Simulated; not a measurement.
# HfO₂: crystal structure

HfO₂, tetragonal, space group I4₁/acd (No. 142), with a = 5.113 Å and c = 10.224 Å. This is the relaxed structure, by PBE.

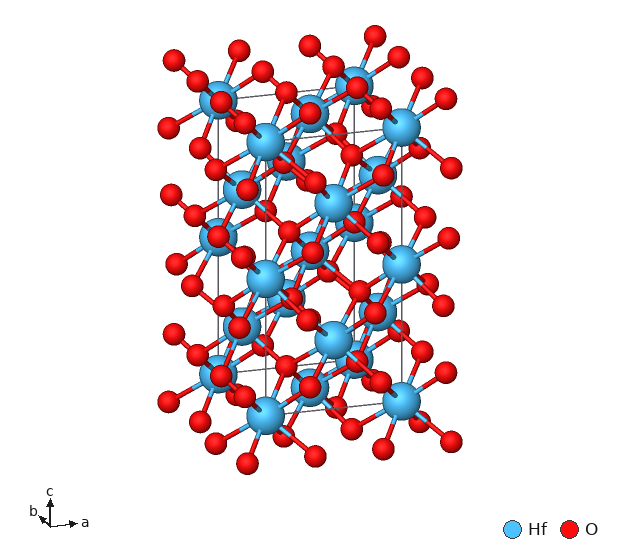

Thin lines mark the conventional cell. Atoms beyond the cell are drawn where they complete the neighbours of those inside.

**How many O atoms surround each Hf, and how are they arranged?** Eight O, at the corners of a distorted cube, four at 2.13 Å and four at 2.30 Å.

**And seen from O: to which atoms is it bound?** To four Hf.

**Which formula do these two numbers give?** Each Hf has 8 bonds to O and each O has 4 to Hf, so there are 8/4 = 2 O for each Hf: HfO₂.

This arrangement was built for the calculation; it isn't taken from a measured crystal.

Measured cost: 21 s on 4 threads of Arm Neoverse V1, shared host (cell relaxation, PBE, HfO2, 12 atoms, k-mesh 6×6×6, cutoff 420 eV).
